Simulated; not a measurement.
# AlAs: Seebeck coefficient of electrons by r²SCAN and PBEsol

AlAs, cubic, space group F4̄3m (No. 216), with a = 5.676 Å. The same cell, computed in the unnamed code with r²SCAN and PBEsol; rigid bands, constant relaxation time.

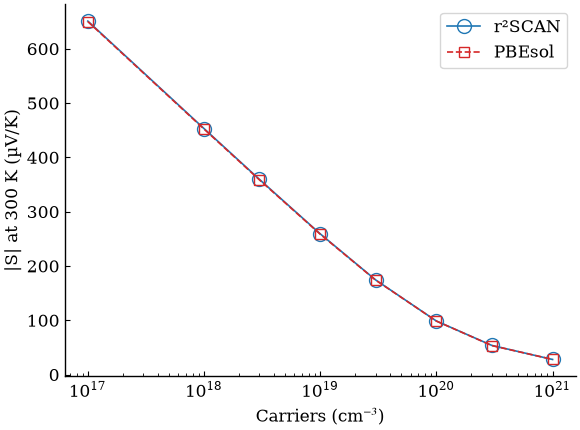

| functional | gap (eV) | |S| at 10²⁰ cm⁻³ (µV/K) |
| --- | --- | --- |
| r²SCAN | 1.81 | 99 |
| PBEsol | 1.35 | 99 |

The gap ranges from 1.35 to 1.81 eV, but |S| of electrons at 10²⁰ cm⁻³ differs by less than 1 µV/K: with one kind of carrier S depends on the shape of its own band edge, not on the gap. The runs have no spin–orbit coupling.

Wall times in the study that this comes from, which may hold more runs than are used here (unnamed code, AlAs, 2 atoms), all on 4 threads of Arm Neoverse V1, shared host:

| run | level | k-mesh | cutoff | dense mesh | runs | wall time |
| --- | --- | --- | --- | --- | --- | --- |
| SCF | r2SCAN | 6×6×6 | 500 eV | – | 1 | 1.1 s |
| cell relaxation | r2SCAN | 8×8×8 | 500 eV | – | 2 | 2.9 to 4.9 s each |
| SCF, dense-mesh levels and bands, from a saved state | r2SCAN | 8×8×8 | 500 eV | 18×18×18 | 1 | 5.5 s |
| SCF and states at listed k-points, from a saved state | r2SCAN | 8×8×8 | 500 eV | – | 1 | 5.4 s |
| SCF | PBEsol | 8×8×8 | 420 eV | – | 1 | 0.87 s |
| SCF, dense-mesh levels and bands, from a saved state | PBEsol | 8×8×8 | 420 eV | 18×18×18 | 1 | 3.3 s |
| SCF and states at listed k-points, from a saved state | PBEsol | 8×8×8 | 420 eV | – | 1 | 3.2 s |

Each time is that of one step. Some steps read the files of earlier runs, which need not all be listed here.
